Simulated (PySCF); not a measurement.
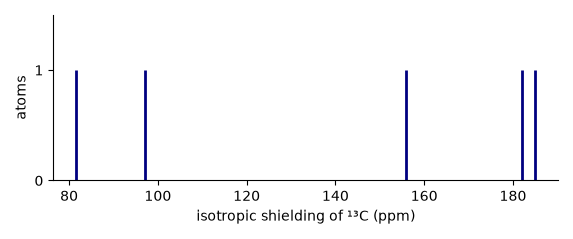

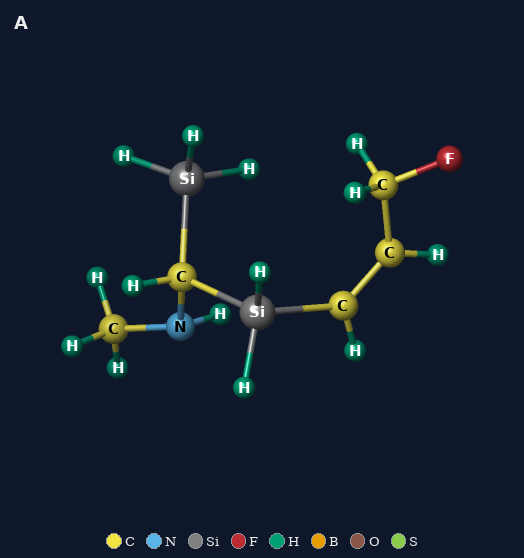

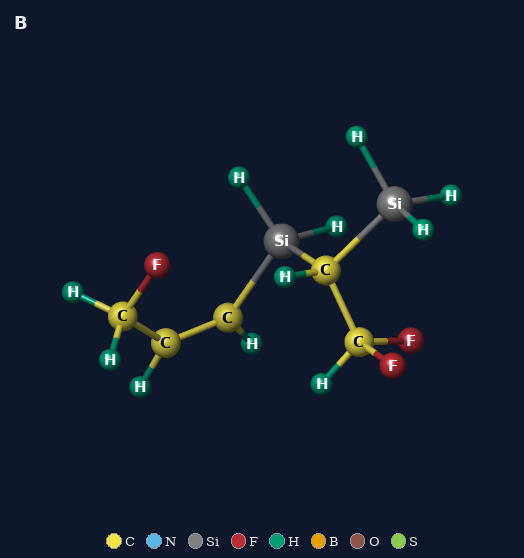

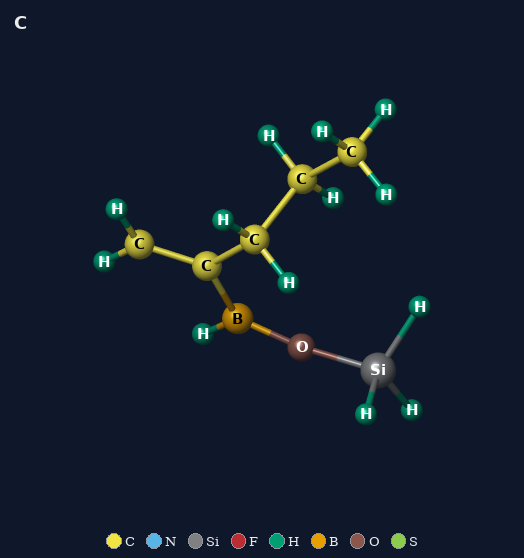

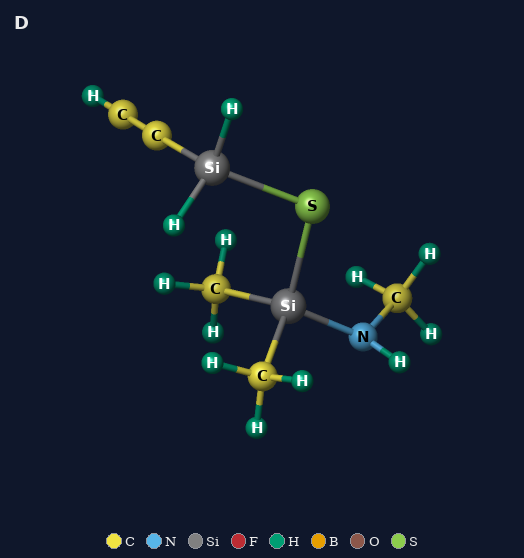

The sticks are computed shieldings of one of the molecules, for one fixed geometry (GFN2-xTB) with near-equal lines merged to their mean. Low shielding means a high chemical shift. Method: GIAO PBE0/pcSseg-1 NMR shielding, non-relativistic, gas phase (PySCF 2.14.0).

Question: Which molecule gives this pattern?

Answer: D, `C#C[SiH2]S[Si](C)(C)NC`. Its 5 C atoms give lines at 81.6, 97.1, 155.9, 182.0, 185.0 ppm.

The geometry is semi-empirical. Around B, Si such bond lengths and angles can be off by a tenth of an ångström or more and by several degrees, and values that hang on the shape move with them.

Run times: 4 timed runs behind this (PBE0/pcSseg-1 NMR shielding; inputs of 21 to 23 atoms) took 89 s to 1.8 min of wall time each, on one thread of Arm Neoverse N1. The hosts were shared with other jobs, which can slow a run.
